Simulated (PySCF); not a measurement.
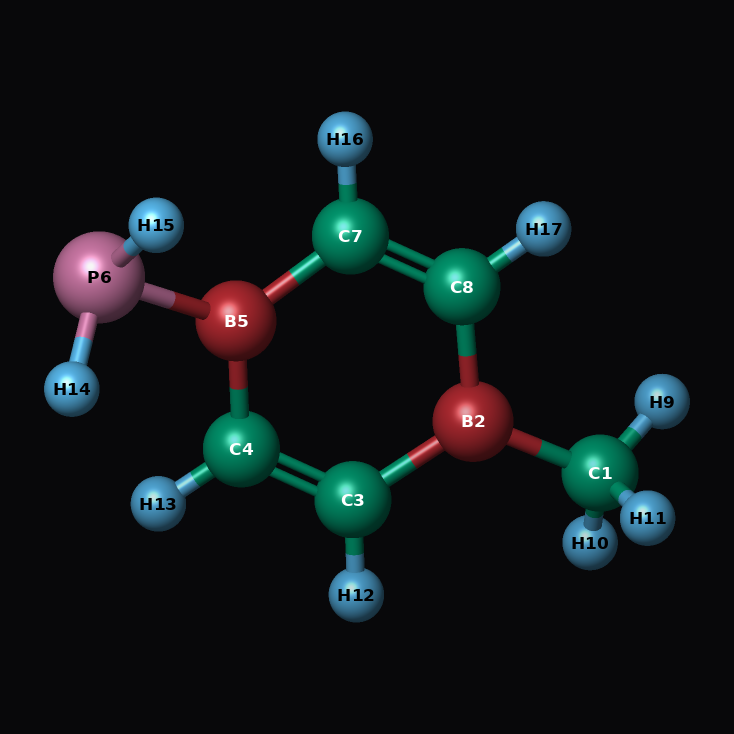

The geometry was computed by an optimisation with GFN2-xTB. No frequency run is at hand to confirm it as a minimum. Method: B3LYP/pcJ-1 indirect spin-spin coupling, non-relativistic, gas phase (PySCF 2.14.0). Isotopes: 11B, 13C, 1H, 31P.

Give the spin–spin coupling constants of these pairs, with the number of bonds between them: B2/C8, B2/C3, C4/B5, P6/H15, P6/H14, B2/C4, B2/H10, B2/H17, B2/H11, B2/H12, C3/B5, B5/C8, B5/H15, B5/H17.

| pair | bonds apart | J (Hz) |
| --- | --- | --- |
| B2, C8 | 1 | 65.2 |
| B2, C3 | 1 | 65.3 |
| C4, B5 | 1 | 67.9 |
| P6, H15 | 1 | 255.2 |
| P6, H14 | 1 | 255.0 |
| B2, C4 | 2 | 2.8 |
| B2, H10 | 2 | −4.4 |
| B2, H17 | 2 | 4.2 |
| B2, H11 | 2 | −4.6 |
| B2, H12 | 2 | 4.2 |
| C3, B5 | 2 | 2.4 |
| B5, C8 | 2 | 2.4 |
| B5, H15 | 2 | −1.9 |
| B5, H17 | 3 | 9.7 |

The geometry is semi-empirical. Around B, P such bond lengths and angles can be off by a tenth of an ångström or more and by several degrees, and values that hang on the shape move with them.

The B3LYP/pcJ-1 indirect spin-spin coupling run behind this (17 atoms in its input) took 2.5 min of wall time on one thread of Arm Neoverse V1, with a peak memory of 1.3 GiB. The host was shared, so the time is rough.
